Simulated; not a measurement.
```sh
dft run in.yaml --threads 4 --pin off --events-out ev --progress --plain --max-ram 66560MiB --backend cpu
```

```yaml
crystal:
  periodic: [false, false, false]
  atoms:
    - {symbol: H, position_ang: [-1.161101, 0.415663, 2.280809]}
    - {symbol: Si, position_ang: [-0.551296, 1.631315, 1.725755]}
    - {symbol: Cl, position_ang: [1.441869, 1.336244, 1.481046]}
    - {symbol: Cl, position_ang: [-0.855194, 3.181919, 2.999689]}
    - {symbol: Cl, position_ang: [-1.399020, 2.053344, -0.069492]}
basis:
  gaussian: {orbitals: def2-TZVPP}
hamiltonian: {xc: {name: PBE-QIDH}}
```

Describe the molecule in this file.

The molecule is Cl₃HSi. The point group is C3v. Coordination: 1 Si tetrahedral.

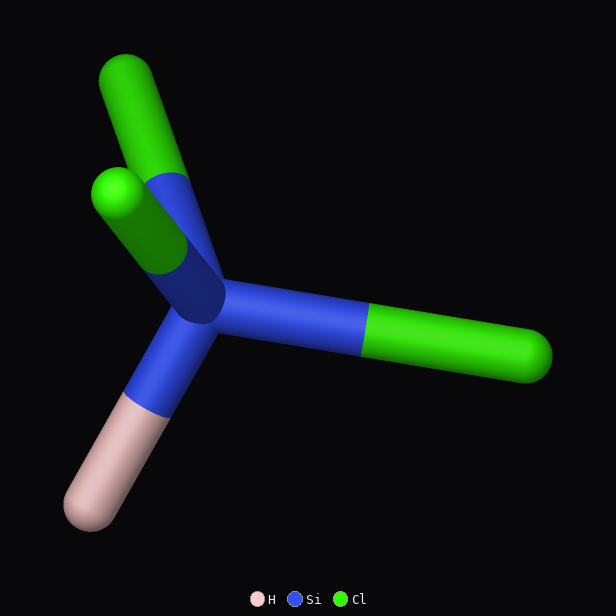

Cost: the calculation behind this (5 atoms in its input) took 2.5 s on 4 threads of AMD EPYC 7R13. The host was shared, and the program was a development build.
